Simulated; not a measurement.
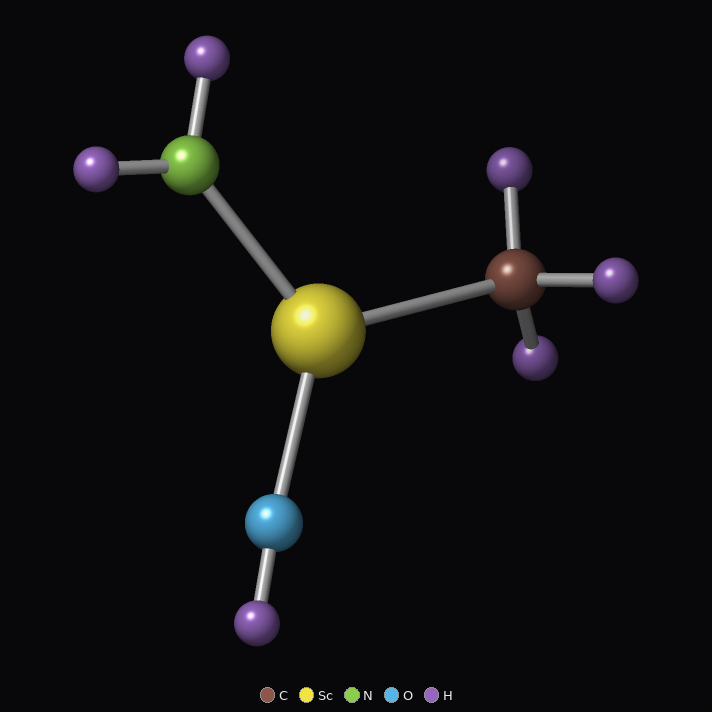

The structure as it stands in the input.

Input file:

```yaml
crystal:
  periodic: [false, false, false]
  atoms:
    - {symbol: C, position_ang: [-1.561043, 0.767268, -0.391719]}
    - {symbol: Sc, position_ang: [0.477159, -0.038721, -0.132229]}
    - {symbol: N, position_ang: [0.780608, -1.327846, 1.343863]}
    - {symbol: O, position_ang: [1.877643, 0.479824, -1.251749]}
    - {symbol: H, position_ang: [-1.873316, 0.826256, -1.442073]}
    - {symbol: H, position_ang: [-1.649060, 1.786950, 0.008997]}
    - {symbol: H, position_ang: [-2.312764, 0.162193, 0.132848]}
    - {symbol: H, position_ang: [1.646230, -1.782704, 1.604036]}
    - {symbol: H, position_ang: [0.065897, -1.652781, 1.984832]}
    - {symbol: H, position_ang: [2.548647, 0.779570, -1.856805]}
basis:
  gaussian: {orbitals: "6-31G*"}
hamiltonian: {xc: {name: BLYP}, dispersion: d3bj}
md: {timestep: 2 fs, n_steps: 50, ensemble: nvt_nose_hoover, temperature: 300, initial_velocities: maxwell_boltzmann, seed: 601}
```

It was started with:

```sh
dft run in.yaml --threads 4 --pin off --events-out ev --progress --plain --max-ram 10444MiB
```

What the program printed (its end):

```
mean field -25371.16696567 eV, -932.3731887939 hartree, gradient 2.1e-5 eV, S^2 0.000000; 1 other end points of the search recorded, 0 dependent functions left out
the calculation of the forces begins
reference -25371.16741463 eV, -932.3732052926 hartree; 24, 24 occupied and 69, 69 virtual orbitals, 1177 factors
md step    50: t =   100.00 fs  T =   199.5 K  F+E_penalty+E_count = -25371.50901901 eV  E_kin = 0.206307 eV  conserved = -25371.38943860 eV  (31 SCF iters, 5 dispersion substeps)
Total energy: -25371.50946797 eV, -932.3857755210 hartree
Atom 0 at    -1.677121     0.704967    -0.409143 Å, force     1.454027    -0.056222    -1.448117 eV/Å
Atom 1 at     0.525009    -0.002091    -0.094464 Å, force    -0.943941     0.442894    -0.407551 eV/Å
Atom 2 at     0.770039    -1.354052     1.286241 Å, force     1.420840    -0.663839    -0.190621 eV/Å
Atom 3 at     1.869486     0.476064    -1.280579 Å, force     0.742908     0.153914    -0.488656 eV/Å
Atom 4 at    -2.211610     0.355193    -1.324213 Å, force     0.135510    -0.348231     0.350452 eV/Å
Atom 5 at    -1.625679     1.779206    -0.608186 Å, force     0.207519     0.704655     0.030485 eV/Å
Atom 6 at    -2.315978     0.617618     0.434110 Å, force    -1.000439    -0.396954     1.190507 eV/Å
Atom 7 at     1.386497    -2.120717     1.587459 Å, force     0.370734     0.271485    -0.295834 eV/Å
Atom 8 at    -0.027472    -1.513582     1.852645 Å, force    -1.792194    -0.049302     0.971091 eV/Å
Atom 9 at     2.745276     0.534323    -1.728337 Å, force    -0.594964    -0.058399     0.288244 eV/Å
Dipole moment:     0.473944    -0.147705     0.173566 e Å
```

Self-consistency was reached.

Timing: the calculation behind this (10 atoms in its input) took 60 s of wall time on 4 threads of Arm Neoverse V1. The host was shared, so the time is rough. The program was a development build.
